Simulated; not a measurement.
# 1T-BiSCl monolayer: electron bands

1T-BiSCl monolayer; a = 3.951 Å in the plane. The bands below were taken from a PBE calculation with spin–orbit coupling by the program (a plane-wave cutoff of 420 eV and 12 × 12 × 1 k-points). Zero is the top of the valence band.

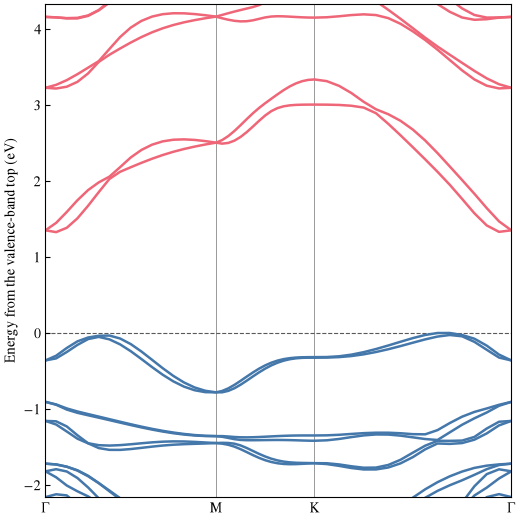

Along this path the valence-band top lies between Γ and K (about 31 % of the way from Γ) and the conduction-band bottom between Γ and M (about 6 % of the way from Γ). The gap between them is 1.33 eV and indirect; the smallest vertical gap is 1.58 eV, between Γ and M (about 13 % of the way from Γ). Another minimum, between Γ and K (about 6 % of the way from Γ), lies only 4 meV higher. PBE as a rule gives too small a gap, so the measured one is probably larger.

| point | highest filled (eV) | lowest empty (eV) | difference (eV) |
| --- | --- | --- | --- |
| Γ | −0.36 | 1.35 | 1.71 |
| M | −0.78 | 2.50 | 3.29 |
| K | −0.32 | 3.01 | 3.32 |

Run time: 2 min on 2 threads of Arm Neoverse N1, shared host (SCF and bands, PBE, spin-orbit, BiSCl, 3 atoms, k-mesh 12×12×1, cutoff 420 eV).
